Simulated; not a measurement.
## Electronic structure of ClH5O2Si2 in real space

The calculation's input:

```
crystal:
  periodic: [false, false, false]
  atoms:
    - {symbol: O, position_ang: [-0.307947, 1.682529, -0.924267]}
    - {symbol: Si, position_ang: [0.278949, 0.191615, -0.583814]}
    - {symbol: O, position_ang: [1.893836, 0.298398, -0.417631]}
    - {symbol: Si, position_ang: [-0.569033, -0.770330, 1.363200]}
    - {symbol: Cl, position_ang: [-0.227122, -1.023159, -2.186058]}
    - {symbol: H, position_ang: [-1.090866, 1.736113, -1.475027]}
    - {symbol: H, position_ang: [2.392123, 0.762478, -1.094503]}
    - {symbol: H, position_ang: [-2.047279, -0.869020, 1.234214]}
    - {symbol: H, position_ang: [-0.237872, 0.071354, 2.542471]}
    - {symbol: H, position_ang: [-0.001789, -2.130978, 1.544415]}
basis:
  gaussian: {orbitals: def2-TZVPP}
hamiltonian: {xc: pbe0, dispersion: d4}
output: {orbitals: {seedname: orbitals}}
```

Launched as:

```sh
dft run in.yaml --threads 4 --pin off --events-out ev --progress --plain --max-ram 10444MiB
```

Geometry: PBE0-D4/def2-TZVP.

Theory: RKS PBE0-D4/def2-TZVPP.

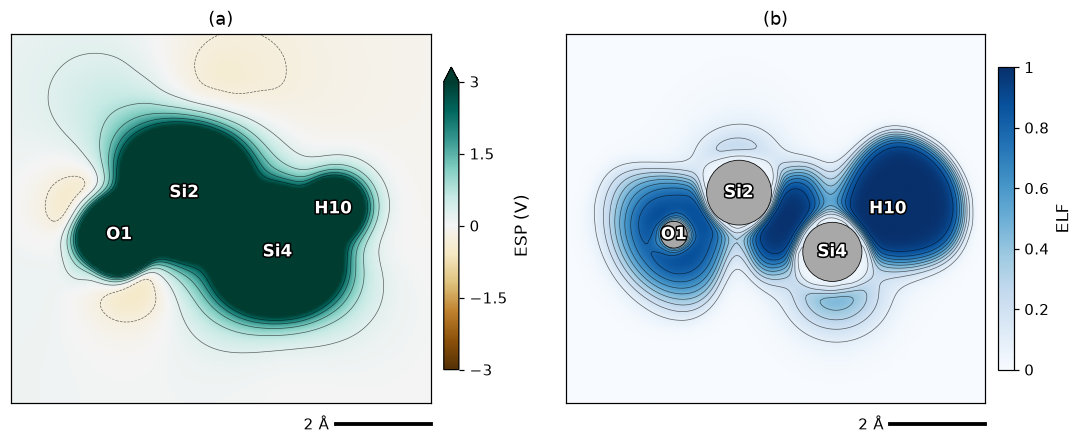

Figure 1. (a) molecular electrostatic potential; (b) electron localisation function on the plane of atoms O1, Si2 and Si4. Grey discs cover the atomic cores in the ELF map.

Q: Read the bonding off the picture.

A:
- The plane passes through O, Si and H nuclei.
- Si–O (1.64 Å): the ELF peaks at about 0.85 between the atoms; a polar covalent bond.
- Si–Si (2.33 Å): the ELF peaks at about 1 between the atoms (a shared electron pair).
- Si–H (1.49 Å): the ELF climbs to about 1 towards the hydrogen, as it does in any bond to H.
- The ELF also peaks beside O1, away from the bonds: lone-pair regions.
- In this plane, outside the dense part of the molecule, the potential is most negative (−0.5 V) near O1.

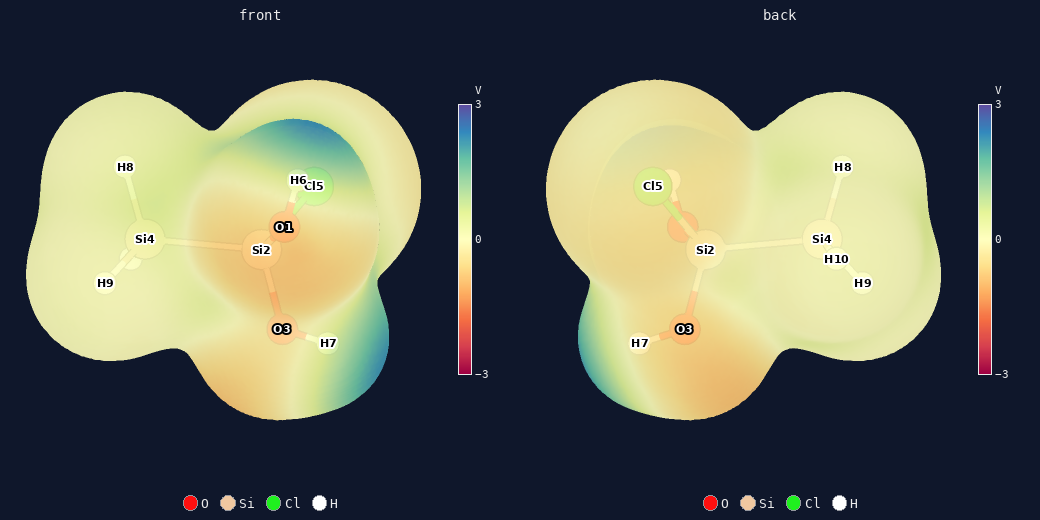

Figure 2. The electrostatic potential painted on the density surface at 0.001 e/bohr³, seen from the front and from behind; the colour scale runs from red (negative) to blue (positive).

Q: Where is the surface potential most negative and most positive?

A: The most negative region (about −0.9 V) lies over O1 and O3, the most positive (about +2.2 V) over H6 and H7.

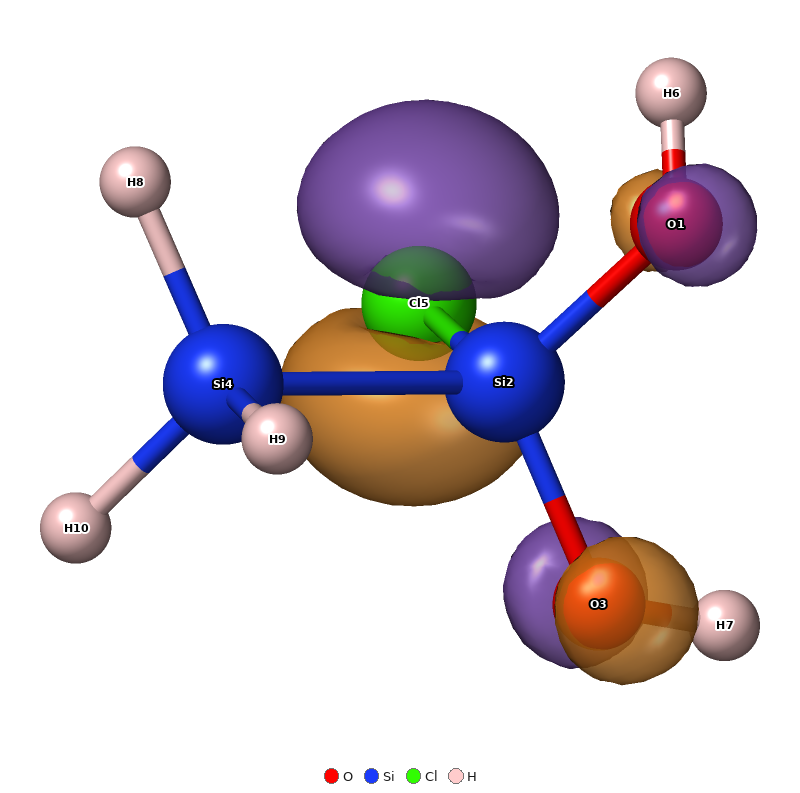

Figure 3. The HOMO−1 at ±0.2 Å⁻³ᐟ² (orange and purple are the two phases), seen at a tilt.

Q: Where does this orbital lie, and at what energy?

A: It lies mainly on Cl5 (about 70 %), O3 (about 15 %) and O1 (about 5 %); largely a lone pair of Cl5. Its energy is −9.19 eV.

Time and hardware: the PBE0-D4/def2-TZVPP single point behind this (10 atoms in its input) took 2.5 s on 4 threads of Intel Xeon Platinum 8581C. The host was shared with other jobs. The program was a development build.
